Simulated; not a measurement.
# AsP and SbAs side by side

AsP and SbAs in single layers of one structure, both computed with PBE. They differ in one element alone, P and Sb, which stand in one column of the periodic table. Each panel has its zero at its own valence-band top.

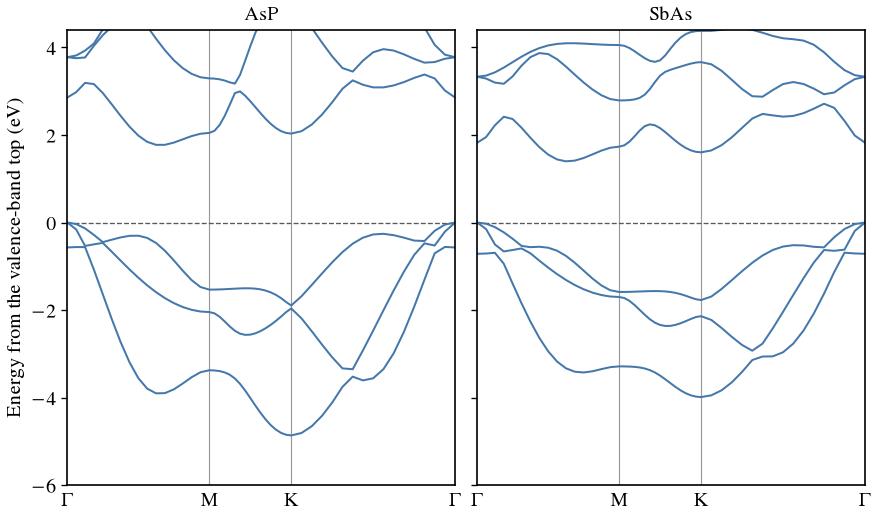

| compound | a (Å) | gap on the path (eV) | kind | valence top | conduction bottom |
| --- | --- | --- | --- | --- | --- |
| AsP | 3.42 | 1.77 | indirect | Γ | between M and Γ (about 38 % of the way from M) |
| SbAs | 3.82 | 1.40 | indirect | Γ | between M and Γ (about 38 % of the way from M) |

From AsP to SbAs the gap falls, from 1.77 to 1.40 eV. Both gaps are indirect on this path. Spin–orbit coupling is left out, which matters most for the heaviest of them.

Run times and hardware (SCF, bands and DOS, PBE-D3(BJ), 2 atoms, cutoff 420 eV), on shared hosts:

| formula | k-mesh | hardware | wall time |
| --- | --- | --- | --- |
| AsP | 18×18×1 | 2 threads of Arm Neoverse V1 | 18 s |
| SbAs | 12×12×1 | 2 threads of Arm Neoverse V2 | 8.3 s |
